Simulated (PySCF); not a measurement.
**PO3 (charge −1): NMR shielding calculation**

The run: NMR shielding calculation of PO3 (metaphosphate (po31-) (8ci,9ci)), charge −1, SMILES O=P(=O)[O-]. Method and program: GIAO PBE/pcSseg-2 NMR shielding, non-relativistic, gas phase (PySCF 2.14.0).

The geometry comes from this level: PBE0-D3(BJ)/def2-SVP. Figures and captions count atoms from 1; the log counts them from 0 in places.

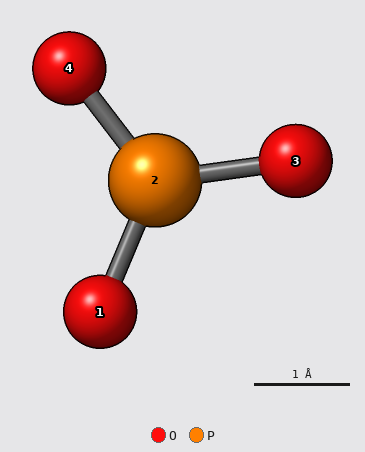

The structure as given in the input (ball-and-stick view, seen on its broad side; atoms are numbered from 1 in the order of the input). Bond lengths as drawn: O–P 1.50 Å.

### The input
```
{"job": {"kind": "nmr", "xc": "PBE", "basis": "pcSseg-2", "pop": false}, "charge": -1, "multiplicity": 1}
O     -0.427793    -1.358837    -0.491620
P      0.009087    -0.006094    -0.009003
O     -0.421300     1.229562    -0.745698
O      0.876741     0.109839     1.210878
```

The first line tells a small driver script what to run in PySCF; the rest is the geometry in Å.

Run on 1 CPU thread, shared host.

Launch command:
```bash
OMP_NUM_THREADS=1 python <driver script> task.json out
```

### Log
```
coarse grid: 4888 points
cycle   1  E = -566.5303577184  dE =  8.849e-01  |g| = 1.503e+00  |ddm| = 2.092e+00
cycle   2  E = -564.9636870677  dE =  1.567e+00  |g| = 3.184e+00  |ddm| = 2.906e+00
cycle   3  E = -566.9318229389  dE = -1.968e+00  |g| = 1.566e-01  |ddm| = 2.287e+00
cycle   4  E = -566.9357408481  dE = -3.918e-03  |g| = 9.796e-02  |ddm| = 2.197e-01
cycle   5  E = -566.9378088919  dE = -2.068e-03  |g| = 1.294e-02  |ddm| = 8.372e-02
cycle   6  E = -566.9378257740  dE = -1.688e-05  |g| = 8.728e-03  |ddm| = 9.402e-03
cycle   7  E = -566.9378391092  dE = -1.334e-05  |g| = 2.534e-03  |ddm| = 5.836e-03
cycle   8  E = -566.9378402804  dE = -1.171e-06  |g| = 5.106e-05  |ddm| = 1.363e-03
final grid: 45552 points
cycle   9  E = -566.9314123038  dE = -1.781e-05  |g| = 1.029e-02  |ddm| = 1.286e-02
cycle  10  E = -566.9313491722  dE =  6.313e-05  |g| = 2.168e-02  |ddm| = 1.525e-02
cycle  11  E = -566.9314291665  dE = -7.999e-05  |g| = 1.663e-03  |ddm| = 1.132e-02
cycle  12  E = -566.9314297349  dE = -5.684e-07  |g| = 2.575e-04  |ddm| = 1.415e-03
cycle  13  E = -566.9314297245  dE =  1.038e-08  |g| = 3.444e-04  |ddm| = 2.993e-04
cycle  14  E = -566.9314297472  dE = -2.265e-08  |g| = 1.467e-05  |ddm| = 1.885e-04
cycle  15  E = -566.9314297472  dE = -2.933e-11  |g| = 1.609e-06  |ddm| = 7.110e-06
```

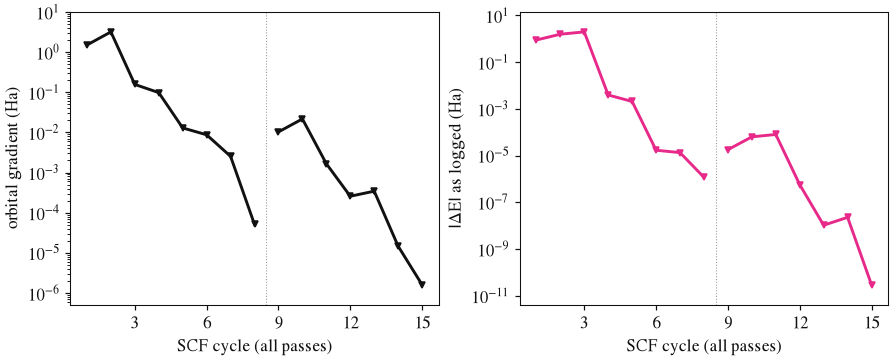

Convergence of the self-consistent field: orbital gradient and size of the energy change against the SCF cycle. The dotted line marks the change from a coarse to the final integration grid. The first 8 cycles use a coarse grid, the final grid takes over at cycle 9, and the field converges after 15 cycles in all.

```
converged SCF energy = -566.9314297472

GIAO shielding tensors (ppm)
atom      isotropic    diamagn.    paramagn.     s11        s22        s33       span
  0 O      128.646     398.231    -269.585     65.279     98.944    221.716    156.437
  1 P      202.846     964.697    -761.851    145.718    231.232    231.587     85.868
  2 O      128.638     398.245    -269.607     65.053     98.815    222.047    156.993
  3 O      128.605     398.242    -269.638     65.203     98.833    221.778    156.575
```

### Summary

```csv
quantity,value
outcome,converged
total energy,−566.931430 hartree
HOMO,−0.69 eV
LUMO,3.93 eV
"isotropic shielding, O",128.6 ppm
"isotropic shielding, P",202.8 ppm
wall time,7.3 s
peak memory,0.55 GiB
```

Hardware: one thread of Arm Neoverse V2. The machine was shared with other jobs.
